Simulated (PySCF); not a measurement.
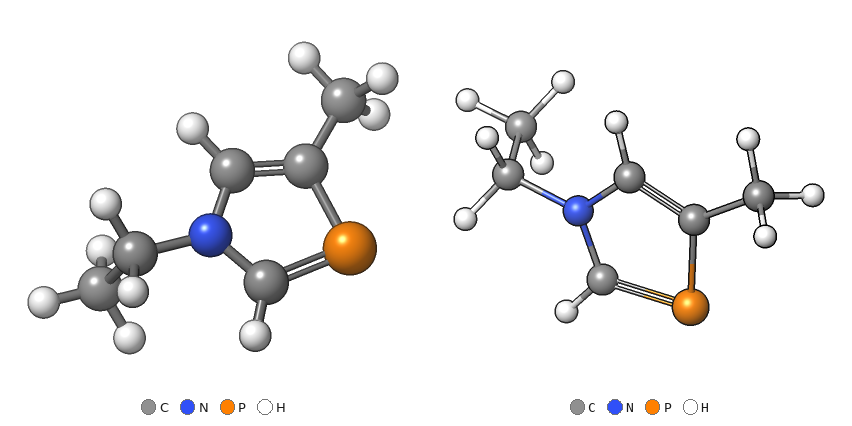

The same structure drawn twice, from different directions.

Computed geometry: GFN2-xTB optimisation. No frequency run is at hand to confirm it as a minimum.

Give the formula.

Answer. C₆H₁₀NP, 18 atoms: 6 carbon, 10 hydrogen, 1 nitrogen and 1 phosphorus.

Describe its rings.

Answer. Independent rings (smallest set): 1 of 5 members, 1 of them aromatic.

What is its SMILES?

Answer. CCn1cpc(C)c1

More results for the same structure follow; atom numbers are the same in all pictures, views and colours differ.

## Symmetry

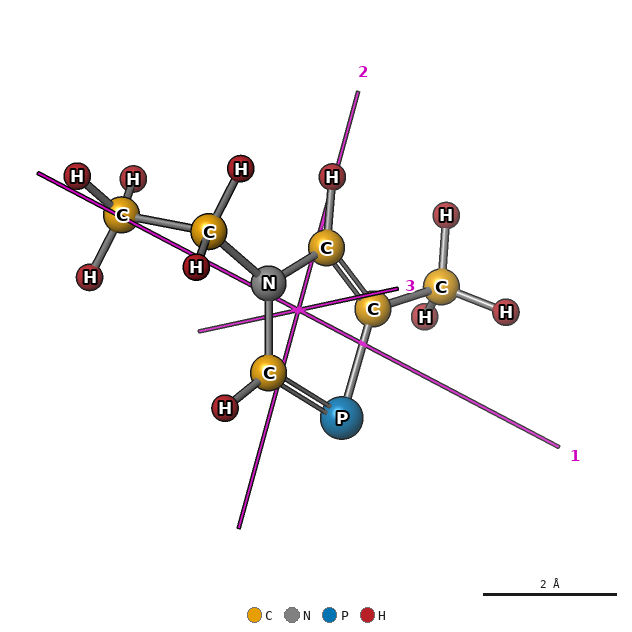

The three principal axes of inertia are drawn and numbered. Atoms fade into the background with distance from the viewer. No frequency run is at hand to confirm it as a minimum. Masses are those of the most abundant isotopes; constants are for the rigid equilibrium geometry.

Which line is the a axis (least moment of inertia), which b and which c?

Answer. a is line 1, b is line 2, c is line 3; the moments are 152, 429, 534 u Å².

What kind of rotor is it, and what are its rotational constants in MHz?

Answer. An asymmetric top (C1): A = 3331, B = 1177, C = 946 MHz. Ray's parameter κ is −0.81, nearer the prolate limit.

## Dipole moment

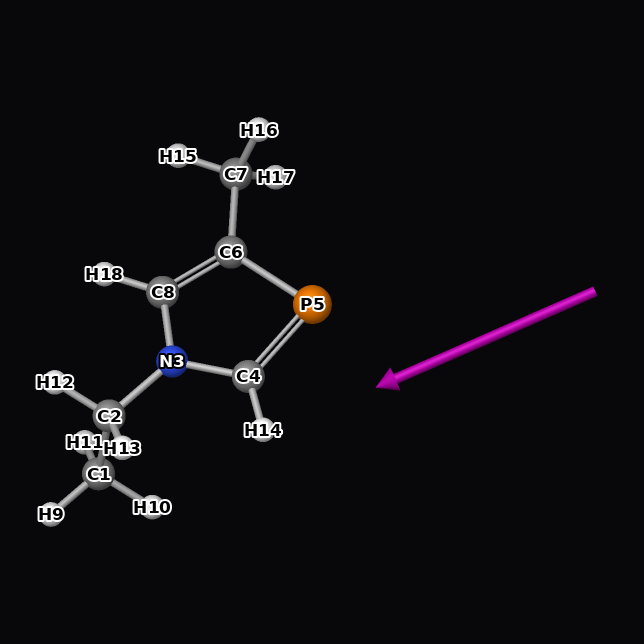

The arrow beside the molecule shows the direction of the dipole moment, from the negative to the positive end (its length means nothing). No frequency run is at hand to confirm it as a minimum. Method: ωB97X-D/def2-SVPD, gas phase (PySCF 2.14.0).

Estimate the dipole moment.

Answer. 3.80 D; it points from the side of H16, H17 to the side of H9 (the outermost atoms at the two ends).

## Excitation

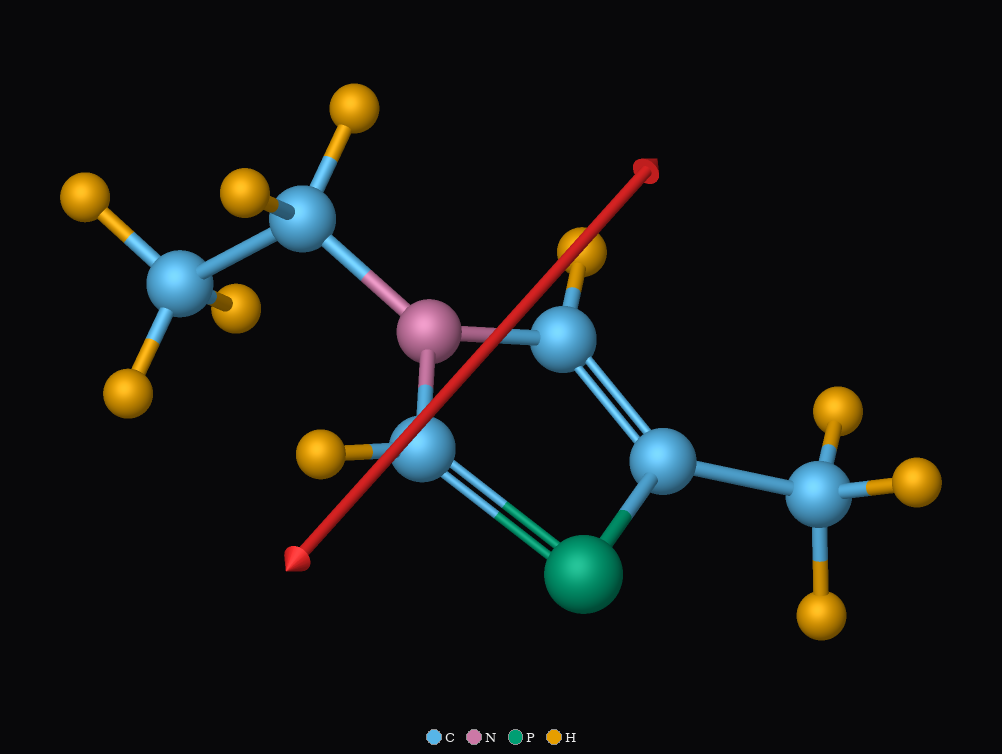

The double arrow shows the direction of the transition dipole to excited singlet state 5 (its length means nothing). No frequency run is at hand to confirm it as a minimum. Method: TDDFT ωB97X-D/def2-SVPD, vertical, gas phase, core orbitals frozen in the response (PySCF 2.14.0).

Give its energy, strength and character.

Answer. 6.40 eV (194 nm), oscillator strength 0.15, mainly HOMO → LUMO+2 (weight 0.63); transition dipole 2.45 D.

## Polarisability

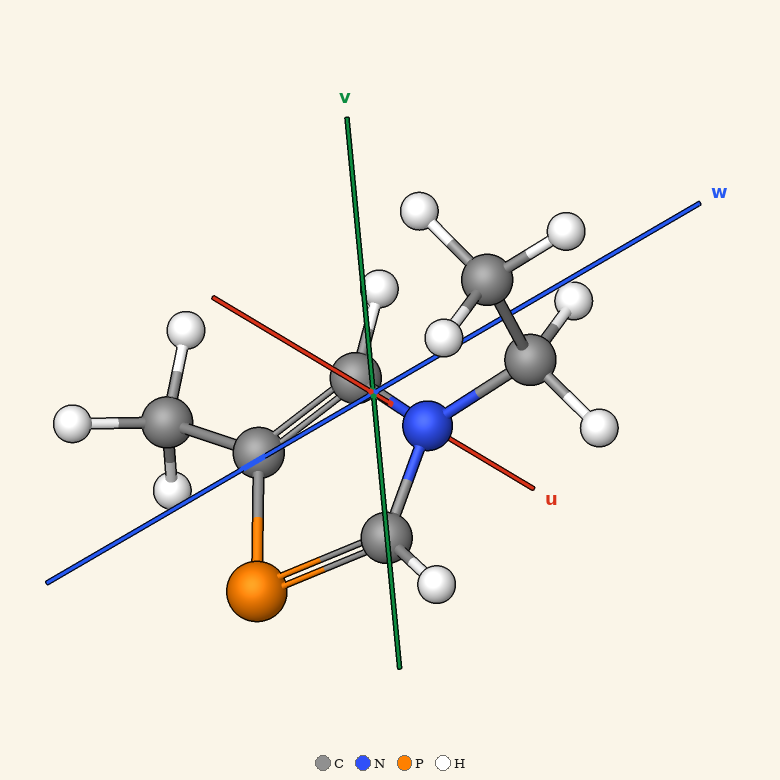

The lines u, v and w are the principal axes of the static dipole polarisability. No frequency run is at hand to confirm it as a minimum. Method: ωB97X-D/def2-SVPD (PySCF 2.14.0).

Along which axis is the molecule most polarisable, and along which least?

Answer. Most along w, least along u.

Give the three principal values.

Answer. u 74.5, v 103.8, w 127.2 bohr³; mean 101.8, anisotropy 45.7 bohr³.

The geometry is semi-empirical. Around P such bond lengths and angles can be off by a tenth of an ångström or more and by several degrees, and values that hang on the shape move with them.

The TDDFT wB97X-D/def2-SVPD run behind this (18 atoms in its input) took 49 s (wall time) on one thread of Intel Xeon Platinum 8559C, with a peak memory of 1.1 GiB. The host was shared, so the time is rough.
